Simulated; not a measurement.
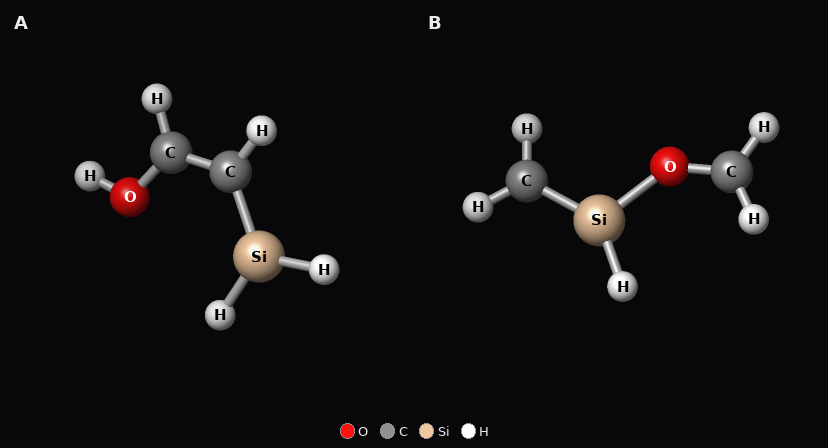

2 stationary structures of one formula. The species has charge +1 and is a spin singlet. Geometries: PBE0-D4/def2-TZVP. Electronic energies: B3LYP-D4/def2-TZVPP, without zero-point energy. No frequency run is at hand to confirm each as a minimum. Each is one conformer, not always the lowest.

Which is lowest in energy, and by how much?

Answer. A is lowest; B lies 21.9 kcal/mol above it.

Timing: of two timed runs behind this (B3LYP-D4/def2-TZVPP), the shorter took 1.1 s of wall time and the longer 3.2 s, on 2 threads of AMD EPYC 9R45 or Arm Neoverse V1. Shared hosts; development build.
